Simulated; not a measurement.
# Charge states of V_In in InP

An In vacancy (V_In) in InP (F4̄3m), in a supercell of 54 atoms. The total energies were computed with r²SCAN. Formation energies are given under In-rich conditions. The solid line is the lowest formation energy, dotted lines continue each charge state, and the slope is the charge.

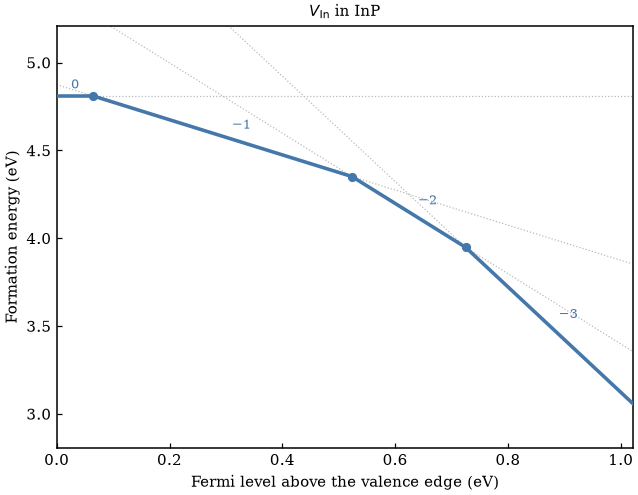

**Which charge state is the lowest with the Fermi level 0.8 eV above the valence edge, and what does the defect cost there?** −3, at 3.72 eV.

**Where is the level ε(0/−1)?** 0.06 eV above the valence edge, which is 0.96 eV below the conduction edge.

Levels within about 0.2 eV of a band edge can't be told from shallow ones in a cell of 54 atoms. Charge states from +1 to −3 were run. In charge state +1 carriers would sit in a band of the host, so it is left out. The corrections for finite cell size reach 1.85 eV. The gap is 1.02 eV in r²SCAN, as a rule still less than the measured one. Each limit is set by that element alone; where another compound of these elements is stable, the true range is narrower.

Measured cost of this study's runs, whether or not they are used above, on shared hosts:

| run | level | formula | atoms | charge | k-mesh | cutoff | hardware | runs | wall time |
| --- | --- | --- | --- | --- | --- | --- | --- | --- | --- |
| cell relaxation | r2SCAN | InP | 2 | 0 | 8×8×8 | 500 eV | 1 × NVIDIA GB200 (shared by up to 2 runs) with 32 threads of Arm Neoverse V2 | 1 | 3.8 s |
| SCF | r2SCAN | InP | 2 | 0 | 8×8×8 | 500 eV | 1 × NVIDIA GB200 (shared by up to 2 runs) with 32 threads of Arm Neoverse V2 | 1 | 1.6 s |
| SCF | r2SCAN | InP | 54 | 0 | 1×1×1 | 500 eV | 1 × NVIDIA GB200 (shared by up to 2 runs) with 32 threads of Arm Neoverse V2 | 2 | 3.6 to 4 s each |
| relaxation of atoms | r2SCAN | In26P27 | 53 | -3 to +1 | 2×2×2 | 500 eV | 1 × NVIDIA GB200 (shared by up to 2 runs) with 32 threads of Arm Neoverse V2 | 3 | 9.6 to 15 s each |
| relaxation of atoms | r2SCAN, spin-polarised | In26P27 | 53 | -2 to +1 | 2×2×2 | 500 eV | 1 × NVIDIA GB200 (shared by up to 2 runs) with 32 threads of Arm Neoverse V2 | 6 | 13 to 35 s each |
| relaxation of atoms | r2SCAN | InP | 2 | 0 | 6×6×6 | 500 eV | 1 × NVIDIA GB200 (shared by up to 2 runs) with 32 threads of Arm Neoverse V2 | 1 | 2.4 s |
| SCF, from a saved state | r2SCAN | In26P27 | 53 | -3 to +1 | 2×2×2 | 500 eV | 1 × NVIDIA GB200 (shared by up to 2 runs) with 32 threads of Arm Neoverse V2 | 3 | 3 to 3.6 s each |
| SCF and fields at the nuclei, from a saved state | r2SCAN, spin-polarised | In26P27 | 53 | -2 to +1 | 2×2×2 | 500 eV | 1 × NVIDIA GB200 (shared by up to 2 runs) with 32 threads of Arm Neoverse V2 | 6 | 7.2 to 7.7 s each |
| SCF and bands | r2SCAN | InP | 2 | 0 | 6×6×6 | 500 eV | 1 × NVIDIA GB200 (shared by up to 2 runs) with 32 threads of Arm Neoverse V2 | 1 | 1.9 s |
| place-levels (post-processing) | r2SCAN | In26P27 | 53 | 0 | – | – | 32 threads of Arm Neoverse V2 | 1 | 0.42 s |

Each time is that of one step. Some steps read the files of earlier runs, which need not all be listed here.
